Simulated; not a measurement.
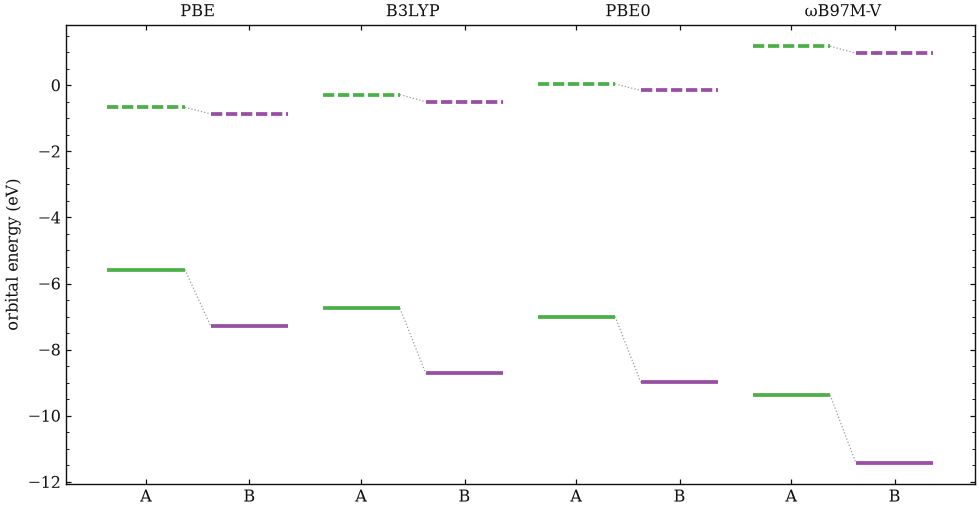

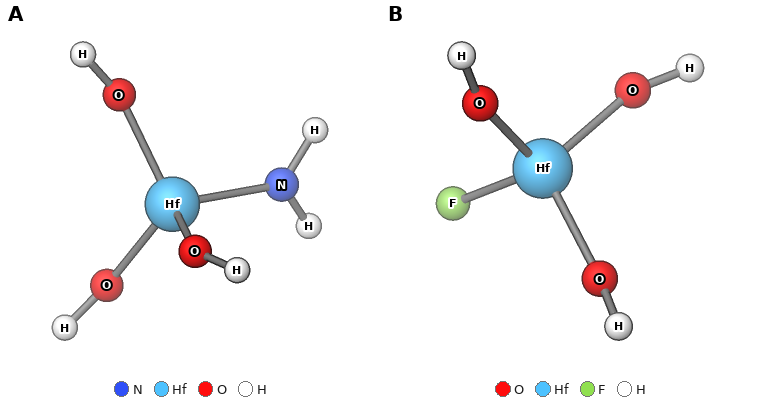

One change: A, HfNH₅O₃ (SMILES [NH2][Hf]([OH])([OH])[OH]), becomes B, HfH₃O₃F (SMILES [OH][Hf]([OH])([OH])[F]). NH₂ on Hf is replaced by F. HOMO (solid) and LUMO (dashed) computed in def2-TZVPP at PBE0-D4/def2-TZVP geometries, both minima by their frequencies, gas phase. Empty levels above zero depend strongly on the basis.

Q: What does the change do to HOMO and LUMO?

A: PBE: the HOMO falls by 1.71 eV, the LUMO falls by 0.20 eV, and the separation goes from 4.91 to 6.42 eV. B3LYP: the HOMO falls by 1.97 eV, the LUMO falls by 0.21 eV, and the separation goes from 6.46 to 8.22 eV. PBE0: the HOMO falls by 1.99 eV, the LUMO falls by 0.20 eV, and the separation goes from 7.04 to 8.84 eV. ωB97M-V: the HOMO falls by 2.06 eV, the LUMO falls by 0.21 eV, and the separation goes from 10.56 to 12.41 eV.

Q: Do the functionals agree on the effect?

A: They agree on the direction for both levels; the HOMO shift lies between −2.06 and −1.71 eV and the LUMO shift between −0.21 and −0.20 eV, while the separations themselves differ by up to 6.0 eV between functionals.

Note: core potentials past krypton; spin-orbit coupling is left out, and with Hf it can shift these values.
